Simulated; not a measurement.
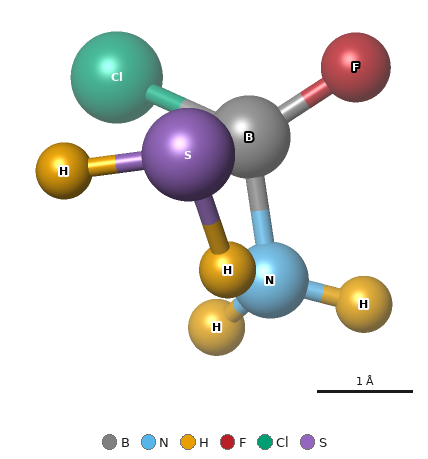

Figure 1. The input geometry (ball-and-stick view, seen at a tilt). Bond lengths as drawn: B–Cl 1.81 Å, B–F 1.34 Å, B–N 1.53 Å, H–N 1.02 Å and H–S 1.35 to 1.55 Å.

## Molecular dynamics, with input and output: BNH$_{4}$SClF (part 1 of 3)

BNH$_{4}$SClF, computed with RKS r2SCAN/def2-SVP.

It belongs to a series of runs on one base structure; here: dynamics from the highest image of the converged band.

Output:
```
Engine: dft, aarch64-unknown-linux-gnu
Functional definition: r2SCAN
  parameter k0 = 0.174
  parameter k1 = 0.065
  parameter a1 = 4.9479
  exchange = r2scan_x(k0 = k0, k1 = k1, a1 = a1)
  correlation = r2scan_c
1106 factors; their error is unknown
mean field evaluation 1: about -28289.1731 eV, gradient 5.5e1 eV
mean field evaluation 2: about -28277.5045 eV, gradient 8.8e1 eV
mean field evaluation 4: about -28294.7439 eV, gradient 4.4e0 eV
mean field evaluation 8: about -28294.7995 eV, gradient 1.4e-1 eV
mean field evaluation 16: about -28294.7396 eV, gradient 2.2e-4 eV
mean field -28294.73959916 eV, -1039.8125014058 hartree, gradient 3.0e-5 eV, S^2 0.000000; 0 other end points of the search recorded, 0 dependent functions left out
the calculation of the forces begins
reference -28294.73960716 eV, -1039.8125016999 hartree; 29, 29 occupied and 69, 69 virtual orbitals, 1106 factors
md step     0: t =     0.00 fs  T =   300.0 K  F+E_penalty+E_count = -28294.73959916 eV  E_kin = 0.271446 eV  conserved = -28294.46815316 eV  (30 SCF iters)
these checks for a lower state are left out or cut short: starts, cluster_reference, orbital_swaps, neighbouring_geometries, increment
1106 factors; their error is unknown
mean field -28294.73392145 eV, -1039.8122927538 hartree, gradient 2.1e-5 eV, S^2 0.000000; 0 other end points of the search recorded, 0 dependent functions left out
the calculation of the forces begins
reference -28294.73392944 eV, -1039.8122930476 hartree; 29, 29 occupied and 69, 69 virtual orbitals, 1106 factors
md step     1: t =     0.50 fs  T =   293.8 K  F+E_penalty+E_count = -28294.73392145 eV  E_kin = 0.265870 eV  conserved = -28294.46805128 eV  (31 SCF iters)
[... from here on the SCF iterations and repeated set-up lines of each step are left out, up to the last step ...]
md step     2: t =     1.00 fs  T =   277.6 K  F+E_penalty+E_count = -28294.71892264 eV  E_kin = 0.251212 eV  conserved = -28294.46771058 eV  (31 SCF iters)
md step     3: t =     1.50 fs  T =   257.2 K  F+E_penalty+E_count = -28294.69998084 eV  E_kin = 0.232708 eV  conserved = -28294.46727298 eV  (31 SCF iters)
md step     4: t =     2.00 fs  T =   239.7 K  F+E_penalty+E_count = -28294.68388336 eV  E_kin = 0.216923 eV  conserved = -28294.46696078 eV  (31 SCF iters)
md step     5: t =     2.50 fs  T =   230.4 K  F+E_penalty+E_count = -28294.67544838 eV  E_kin = 0.208506 eV  conserved = -28294.46694246 eV  (30 SCF iters)
md step     6: t =     3.00 fs  T =   229.6 K  F+E_penalty+E_count = -28294.67500291 eV  E_kin = 0.207789 eV  conserved = -28294.46721441 eV  (31 SCF iters)
md step     7: t =     3.50 fs  T =   233.0 K  F+E_penalty+E_count = -28294.67844783 eV  E_kin = 0.210846 eV  conserved = -28294.46760228 eV  (30 SCF iters)
md step     8: t =     4.00 fs  T =   234.3 K  F+E_penalty+E_count = -28294.67984833 eV  E_kin = 0.211960 eV  conserved = -28294.46788858 eV  (32 SCF iters)
md step     9: t =     4.50 fs  T =   228.5 K  F+E_penalty+E_count = -28294.67473202 eV  E_kin = 0.206789 eV  conserved = -28294.46794281 eV  (31 SCF iters)
md step    10: t =     5.00 fs  T =   214.8 K  F+E_penalty+E_count = -28294.66215075 eV  E_kin = 0.194386 eV  conserved = -28294.46776517 eV  (32 SCF iters)
md step    11: t =     5.50 fs  T =   196.0 K  F+E_penalty+E_count = -28294.64476788 eV  E_kin = 0.177318 eV  conserved = -28294.46744982 eV  (32 SCF iters)
md step    12: t =     6.00 fs  T =   177.2 K  F+E_penalty+E_count = -28294.62746020 eV  E_kin = 0.160339 eV  conserved = -28294.46712107 eV  (32 SCF iters)
md step    13: t =     6.50 fs  T =   164.1 K  F+E_penalty+E_count = -28294.61538241 eV  E_kin = 0.148496 eV  conserved = -28294.46688603 eV  (32 SCF iters)
md step    14: t =     7.00 fs  T =   160.7 K  F+E_penalty+E_count = -28294.61225115 eV  E_kin = 0.145439 eV  conserved = -28294.46681263 eV  (31 SCF iters)
md step    15: t =     7.50 fs  T =   168.3 K  F+E_penalty+E_count = -28294.61923841 eV  E_kin = 0.152316 eV  conserved = -28294.46692271 eV  (31 SCF iters)
md step    16: t =     8.00 fs  T =   185.0 K  F+E_penalty+E_count = -28294.63461581 eV  E_kin = 0.167425 eV  conserved = -28294.46719062 eV  (32 SCF iters)
md step    17: t =     8.50 fs  T =   206.3 K  F+E_penalty+E_count = -28294.65418750 eV  E_kin = 0.186645 eV  conserved = -28294.46754228 eV  (32 SCF iters)
md step    18: t =     9.00 fs  T =   226.2 K  F+E_penalty+E_count = -28294.67249910 eV  E_kin = 0.204636 eV  conserved = -28294.46786319 eV  (32 SCF iters)
md step    19: t =     9.50 fs  T =   239.4 K  F+E_penalty+E_count = -28294.68466471 eV  E_kin = 0.216640 eV  conserved = -28294.46802502 eV  (30 SCF iters)
md step    20: t =    10.00 fs  T =   243.6 K  F+E_penalty+E_count = -28294.68834951 eV  E_kin = 0.220409 eV  conserved = -28294.46794022 eV  (32 SCF iters)
md step    21: t =    10.50 fs  T =   240.3 K  F+E_penalty+E_count = -28294.68505382 eV  E_kin = 0.217428 eV  conserved = -28294.46762624 eV  (32 SCF iters)
md step    22: t =    11.00 fs  T =   234.9 K  F+E_penalty+E_count = -28294.67974460 eV  E_kin = 0.212512 eV  conserved = -28294.46723288 eV  (31 SCF iters)
md step    23: t =    11.50 fs  T =   233.8 K  F+E_penalty+E_count = -28294.67851534 eV  E_kin = 0.211539 eV  conserved = -28294.46697667 eV  (31 SCF iters)
md step    24: t =    12.00 fs  T =   241.3 K  F+E_penalty+E_count = -28294.68530769 eV  E_kin = 0.218305 eV  conserved = -28294.46700269 eV  (31 SCF iters)
md step    25: t =    12.50 fs  T =   256.9 K  F+E_penalty+E_count = -28294.69974031 eV  E_kin = 0.232460 eV  conserved = -28294.46728076 eV  (31 SCF iters)
md step    26: t =    13.00 fs  T =   276.2 K  F+E_penalty+E_count = -28294.71755247 eV  E_kin = 0.249921 eV  conserved = -28294.46763196 eV  (30 SCF iters)
md step    27: t =    13.50 fs  T =   293.3 K  F+E_penalty+E_count = -28294.73328086 eV  E_kin = 0.265422 eV  conserved = -28294.46785924 eV  (31 SCF iters)
md step    28: t =    14.00 fs  T =   304.4 K  F+E_penalty+E_count = -28294.74327193 eV  E_kin = 0.275409 eV  conserved = -28294.46786334 eV  (31 SCF iters)
md step    29: t =    14.50 fs  T =   309.0 K  F+E_penalty+E_count = -28294.74727497 eV  E_kin = 0.279604 eV  conserved = -28294.46767096 eV  (31 SCF iters)
md step    30: t =    15.00 fs  T =   310.3 K  F+E_penalty+E_count = -28294.74813075 eV  E_kin = 0.280743 eV  conserved = -28294.46738756 eV  (30 SCF iters)
md step    31: t =    15.50 fs  T =   312.8 K  F+E_penalty+E_count = -28294.75019371 eV  E_kin = 0.283059 eV  conserved = -28294.46713448 eV  (31 SCF iters)
md step    32: t =    16.00 fs  T =   321.0 K  F+E_penalty+E_count = -28294.75743920 eV  E_kin = 0.290434 eV  conserved = -28294.46700558 eV  (30 SCF iters)
md step    33: t =    16.50 fs  T =   337.0 K  F+E_penalty+E_count = -28294.77196257 eV  E_kin = 0.304916 eV  conserved = -28294.46704623 eV  (30 SCF iters)
md step    34: t =    17.00 fs  T =   360.3 K  F+E_penalty+E_count = -28294.79322447 eV  E_kin = 0.325975 eV  conserved = -28294.46724996 eV  (31 SCF iters)
md step    35: t =    17.50 fs  T =   387.4 K  F+E_penalty+E_count = -28294.81812612 eV  E_kin = 0.350560 eV  conserved = -28294.46756617 eV  (31 SCF iters)
md step    36: t =    18.00 fs  T =   413.3 K  F+E_penalty+E_count = -28294.84184812 eV  E_kin = 0.373950 eV  conserved = -28294.46789808 eV  (31 SCF iters)
md step    37: t =    18.50 fs  T =   432.5 K  F+E_penalty+E_count = -28294.85941383 eV  E_kin = 0.391301 eV  conserved = -28294.46811320 eV  (31 SCF iters)
md step    38: t =    19.00 fs  T =   441.7 K  F+E_penalty+E_count = -28294.86772677 eV  E_kin = 0.399629 eV  conserved = -28294.46809772 eV  (31 SCF iters)
md step    39: t =    19.50 fs  T =   441.5 K  F+E_penalty+E_count = -28294.86731526 eV  E_kin = 0.399505 eV  conserved = -28294.46781054 eV  (31 SCF iters)
md step    40: t =    20.00 fs  T =   437.2 K  F+E_penalty+E_count = -28294.86288541 eV  E_kin = 0.395549 eV  conserved = -28294.46733680 eV  (29 SCF iters)
md step    41: t =    20.50 fs  T =   436.5 K  F+E_penalty+E_count = -28294.86188586 eV  E_kin = 0.394987 eV  conserved = -28294.46689838 eV  (29 SCF iters)
md step    42: t =    21.00 fs  T =   446.9 K  F+E_penalty+E_count = -28294.87111910 eV  E_kin = 0.404383 eV  conserved = -28294.46673649 eV  (30 SCF iters)
md step    43: t =    21.50 fs  T =   471.0 K  F+E_penalty+E_count = -28294.89310148 eV  E_kin = 0.426143 eV  conserved = -28294.46695823 eV  (30 SCF iters)
md step    44: t =    22.00 fs  T =   505.1 K  F+E_penalty+E_count = -28294.92446592 eV  E_kin = 0.457007 eV  conserved = -28294.46745918 eV  (29 SCF iters)
md step    45: t =    22.50 fs  T =   541.1 K  F+E_penalty+E_count = -28294.95755142 eV  E_kin = 0.489565 eV  conserved = -28294.46798676 eV  (30 SCF iters)
md step    46: t =    23.00 fs  T =   570.2 K  F+E_penalty+E_count = -28294.98420213 eV  E_kin = 0.515898 eV  conserved = -28294.46830377 eV  (31 SCF iters)
md step    47: t =    23.50 fs  T =   587.0 K  F+E_penalty+E_count = -28294.99939935 eV  E_kin = 0.531088 eV  conserved = -28294.46831090 eV  (31 SCF iters)
md step    48: t =    24.00 fs  T =   591.1 K  F+E_penalty+E_count = -28295.00289654 eV  E_kin = 0.534842 eV  conserved = -28294.46805413 eV  (30 SCF iters)
md step    49: t =    24.50 fs  T =   586.8 K  F+E_penalty+E_count = -28294.99862356 eV  E_kin = 0.530963 eV  conserved = -28294.46766043 eV  (31 SCF iters)
md step    50: t =    25.00 fs  T =   580.7 K  F+E_penalty+E_count = -28294.99273943 eV  E_kin = 0.525465 eV  conserved = -28294.46727434 eV  (30 SCF iters)
md step    51: t =    25.50 fs  T =   579.5 K  F+E_penalty+E_count = -28294.99135009 eV  E_kin = 0.524336 eV  conserved = -28294.46701433 eV  (31 SCF iters)
md step    52: t =    26.00 fs  T =   587.6 K  F+E_penalty+E_count = -28294.99861374 eV  E_kin = 0.531667 eV  conserved = -28294.46694673 eV  (31 SCF iters)
md step    53: t =    26.50 fs  T =   606.3 K  F+E_penalty+E_count = -28295.01564222 eV  E_kin = 0.548559 eV  conserved = -28294.46708317 eV  (30 SCF iters)
md step    54: t =    27.00 fs  T =   633.2 K  F+E_penalty+E_count = -28295.04030379 eV  E_kin = 0.572923 eV  conserved = -28294.46738125 eV  (30 SCF iters)
md step    55: t =    27.50 fs  T =   663.3 K  F+E_penalty+E_count = -28295.06792802 eV  E_kin = 0.600183 eV  conserved = -28294.46774508 eV  (30 SCF iters)
md step    56: t =    28.00 fs  T =   690.6 K  F+E_penalty+E_count = -28295.09286862 eV  E_kin = 0.624831 eV  conserved = -28294.46803757 eV  (30 SCF iters)
md step    57: t =    28.50 fs  T =   710.1 K  F+E_penalty+E_count = -28295.11063047 eV  E_kin = 0.642497 eV  conserved = -28294.46813394 eV  (29 SCF iters)
md step    58: t =    29.00 fs  T =   720.4 K  F+E_penalty+E_count = -28295.11977607 eV  E_kin = 0.651791 eV  conserved = -28294.46798471 eV  (31 SCF iters)
md step    59: t =    29.50 fs  T =   723.8 K  F+E_penalty+E_count = -28295.12261378 eV  E_kin = 0.654946 eV  conserved = -28294.46766782 eV  (30 SCF iters)
md step    60: t =    30.00 fs  T =   725.6 K  F+E_penalty+E_count = -28295.12394496 eV  E_kin = 0.656576 eV  conserved = -28294.46736856 eV  (29 SCF iters)
md step    61: t =    30.50 fs  T =   730.5 K  F+E_penalty+E_count = -28295.12825492 eV  E_kin = 0.660991 eV  conserved = -28294.46726429 eV  (29 SCF iters)
md step    62: t =    31.00 fs  T =   740.1 K  F+E_penalty+E_count = -28295.13705915 eV  E_kin = 0.669660 eV  conserved = -28294.46739916 eV  (31 SCF iters)
md step    63: t =    31.50 fs  T =   752.2 K  F+E_penalty+E_count = -28295.14824952 eV  E_kin = 0.680595 eV  conserved = -28294.46765436 eV  (30 SCF iters)
md step    64: t =    32.00 fs  T =   762.6 K  F+E_penalty+E_count = -28295.15785277 eV  E_kin = 0.690006 eV  conserved = -28294.46784673 eV  (31 SCF iters)
md step    65: t =    32.50 fs  T =   768.0 K  F+E_penalty+E_count = -28295.16278527 eV  E_kin = 0.694925 eV  conserved = -28294.46786009 eV  (31 SCF iters)
md step    66: t =    33.00 fs  T =   768.1 K  F+E_penalty+E_count = -28295.16268183 eV  E_kin = 0.694983 eV  conserved = -28294.46769863 eV  (30 SCF iters)
md step    67: t =    33.50 fs  T =   765.3 K  F+E_penalty+E_count = -28295.15992287 eV  E_kin = 0.692470 eV  conserved = -28294.46745321 eV  (30 SCF iters)
md step    68: t =    34.00 fs  T =   763.8 K  F+E_penalty+E_count = -28295.15830164 eV  E_kin = 0.691070 eV  conserved = -28294.46723195 eV  (30 SCF iters)
md step    69: t =    34.50 fs  T =   767.3 K  F+E_penalty+E_count = -28295.16134295 eV  E_kin = 0.694231 eV  conserved = -28294.46711164 eV  (30 SCF iters)
md step    70: t =    35.00 fs  T =   778.0 K  F+E_penalty+E_count = -28295.17103404 eV  E_kin = 0.703908 eV  conserved = -28294.46712646 eV  (30 SCF iters)
md step    71: t =    35.50 fs  T =   795.7 K  F+E_penalty+E_count = -28295.18721677 eV  E_kin = 0.719943 eV  conserved = -28294.46727387 eV  (30 SCF iters)
md step    72: t =    36.00 fs  T =   817.9 K  F+E_penalty+E_count = -28295.20759662 eV  E_kin = 0.740076 eV  conserved = -28294.46752037 eV  (30 SCF iters)
md step    73: t =    36.50 fs  T =   840.5 K  F+E_penalty+E_count = -28295.22829287 eV  E_kin = 0.760493 eV  conserved = -28294.46780024 eV  (30 SCF iters)
md step    74: t =    37.00 fs  T =   858.6 K  F+E_penalty+E_count = -28295.24492447 eV  E_kin = 0.776908 eV  conserved = -28294.46801672 eV  (30 SCF iters)
md step    75: t =    37.50 fs  T =   868.8 K  F+E_penalty+E_count = -28295.25416246 eV  E_kin = 0.786099 eV  conserved = -28294.46806383 eV  (29 SCF iters)
md step    76: t =    38.00 fs  T =   870.3 K  F+E_penalty+E_count = -28295.25537613 eV  E_kin = 0.787501 eV  conserved = -28294.46787475 eV  (31 SCF iters)
md step    77: t =    38.50 fs  T =   866.6 K  F+E_penalty+E_count = -28295.25159054 eV  E_kin = 0.784103 eV  conserved = -28294.46748762 eV  (30 SCF iters)
md step    78: t =    39.00 fs  T =   864.0 K  F+E_penalty+E_count = -28295.24881145 eV  E_kin = 0.781741 eV  conserved = -28294.46707009 eV  (30 SCF iters)
md step    79: t =    39.50 fs  T =   869.3 K  F+E_penalty+E_count = -28295.25342085 eV  E_kin = 0.786569 eV  conserved = -28294.46685196 eV  (30 SCF iters)
md step    80: t =    40.00 fs  T =   886.1 K  F+E_penalty+E_count = -28295.26871382 eV  E_kin = 0.801733 eV  conserved = -28294.46698118 eV  (30 SCF iters)
md step    81: t =    40.50 fs  T =   912.1 K  F+E_penalty+E_count = -28295.29270232 eV  E_kin = 0.825289 eV  conserved = -28294.46741346 eV  (30 SCF iters)
md step    82: t =    41.00 fs  T =   940.4 K  F+E_penalty+E_count = -28295.31878603 eV  E_kin = 0.850850 eV  conserved = -28294.46793646 eV  (30 SCF iters)
md step    83: t =    41.50 fs  T =   962.2 K  F+E_penalty+E_count = -28295.33893396 eV  E_kin = 0.870624 eV  conserved = -28294.46830963 eV  (31 SCF iters)
md step    84: t =    42.00 fs  T =   971.4 K  F+E_penalty+E_count = -28295.34735082 eV  E_kin = 0.878956 eV  conserved = -28294.46839513 eV  (31 SCF iters)
md step    85: t =    42.50 fs  T =   966.4 K  F+E_penalty+E_count = -28295.34265076 eV  E_kin = 0.874454 eV  conserved = -28294.46819696 eV  (30 SCF iters)
md step    86: t =    43.00 fs  T =   950.5 K  F+E_penalty+E_count = -28295.32787868 eV  E_kin = 0.860061 eV  conserved = -28294.46781779 eV  (31 SCF iters)
md step    87: t =    43.50 fs  T =   930.1 K  F+E_penalty+E_count = -28295.30894935 eV  E_kin = 0.841552 eV  conserved = -28294.46739713 eV  (30 SCF iters)
md step    88: t =    44.00 fs  T =   912.2 K  F+E_penalty+E_count = -28295.29245564 eV  E_kin = 0.825392 eV  conserved = -28294.46706412 eV  (31 SCF iters)
md step    89: t =    44.50 fs  T =   902.6 K  F+E_penalty+E_count = -28295.28359588 eV  E_kin = 0.816682 eV  conserved = -28294.46691397 eV  (31 SCF iters)
md step    90: t =    45.00 fs  T =   903.7 K  F+E_penalty+E_count = -28295.28465515 eV  E_kin = 0.817665 eV  conserved = -28294.46699064 eV  (29 SCF iters)
md step    91: t =    45.50 fs  T =   914.1 K  F+E_penalty+E_count = -28295.29433952 eV  E_kin = 0.827070 eV  conserved = -28294.46726960 eV  (30 SCF iters)
md step    92: t =    46.00 fs  T =   929.0 K  F+E_penalty+E_count = -28295.30821947 eV  E_kin = 0.840570 eV  conserved = -28294.46764942 eV  (30 SCF iters)
md step    93: t =    46.50 fs  T =   942.1 K  F+E_penalty+E_count = -28295.32036809 eV  E_kin = 0.852396 eV  conserved = -28294.46797165 eV  (30 SCF iters)
md step    94: t =    47.00 fs  T =   948.0 K  F+E_penalty+E_count = -28295.32583350 eV  E_kin = 0.857752 eV  conserved = -28294.46808153 eV  (30 SCF iters)
md step    95: t =    47.50 fs  T =   945.0 K  F+E_penalty+E_count = -28295.32298078 eV  E_kin = 0.855065 eV  conserved = -28294.46791564 eV  (30 SCF iters)
md step    96: t =    48.00 fs  T =   935.9 K  F+E_penalty+E_count = -28295.31439018 eV  E_kin = 0.846828 eV  conserved = -28294.46756252 eV  (30 SCF iters)
md step    97: t =    48.50 fs  T =   926.4 K  F+E_penalty+E_count = -28295.30545791 eV  E_kin = 0.838225 eV  conserved = -28294.46723259 eV  (30 SCF iters)
md step    98: t =    49.00 fs  T =   921.8 K  F+E_penalty+E_count = -28295.30122262 eV  E_kin = 0.834097 eV  conserved = -28294.46712546 eV  (31 SCF iters)
md step    99: t =    49.50 fs  T =   924.0 K  F+E_penalty+E_count = -28295.30337616 eV  E_kin = 0.836084 eV  conserved = -28294.46729213 eV  (29 SCF iters)
md step   100: t =    50.00 fs  T =   930.4 K  F+E_penalty+E_count = -28295.30948444 eV  E_kin = 0.841879 eV  conserved = -28294.46760572 eV  (29 SCF iters)
md step   101: t =    50.50 fs  T =   936.1 K  F+E_penalty+E_count = -28295.31484906 eV  E_kin = 0.846985 eV  conserved = -28294.46786412 eV  (30 SCF iters)
md step   102: t =    51.00 fs  T =   936.8 K  F+E_penalty+E_count = -28295.31552517 eV  E_kin = 0.847596 eV  conserved = -28294.46792890 eV  (30 SCF iters)
md step   103: t =    51.50 fs  T =   931.3 K  F+E_penalty+E_count = -28295.31046232 eV  E_kin = 0.842674 eV  conserved = -28294.46778856 eV  (31 SCF iters)
md step   104: t =    52.00 fs  T =   922.0 K  F+E_penalty+E_count = -28295.30175573 eV  E_kin = 0.834223 eV  conserved = -28294.46753260 eV  (31 SCF iters)
md step   105: t =    52.50 fs  T =   912.9 K  F+E_penalty+E_count = -28295.29332892 eV  E_kin = 0.826044 eV  conserved = -28294.46728448 eV  (30 SCF iters)
md step   106: t =    53.00 fs  T =   908.3 K  F+E_penalty+E_count = -28295.28902864 eV  E_kin = 0.821882 eV  conserved = -28294.46714623 eV  (30 SCF iters)
md step   107: t =    53.50 fs  T =   910.5 K  F+E_penalty+E_count = -28295.29100320 eV  E_kin = 0.823832 eV  conserved = -28294.46717120 eV  (30 SCF iters)
md step   108: t =    54.00 fs  T =   918.9 K  F+E_penalty+E_count = -28295.29882827 eV  E_kin = 0.831469 eV  conserved = -28294.46735951 eV  (29 SCF iters)
md step   109: t =    54.50 fs  T =   930.4 K  F+E_penalty+E_count = -28295.30950526 eV  E_kin = 0.841846 eV  conserved = -28294.46765907 eV  (31 SCF iters)
md step   110: t =    55.00 fs  T =   939.8 K  F+E_penalty+E_count = -28295.31830152 eV  E_kin = 0.850327 eV  conserved = -28294.46797445 eV  (30 SCF iters)
md step   111: t =    55.50 fs  T =   941.7 K  F+E_penalty+E_count = -28295.32028623 eV  E_kin = 0.852102 eV  conserved = -28294.46818456 eV  (31 SCF iters)
md step   112: t =    56.00 fs  T =   932.9 K  F+E_penalty+E_count = -28295.31224870 eV  E_kin = 0.844071 eV  conserved = -28294.46817809 eV  (30 SCF iters)
```

Timing: the r2SCAN/def2-SVP dynamics run behind this (9 atoms in its input) needed 5 min of wall time on 4 threads of Arm Neoverse V2, with a peak memory of 0.19 GiB. The command was `dft run input.yaml --threads 4 --pin off --max-ram 5120MiB --backend cpu --events-out ev --progress --plain --runs-dir out`. The host was shared, and the program was a development build.
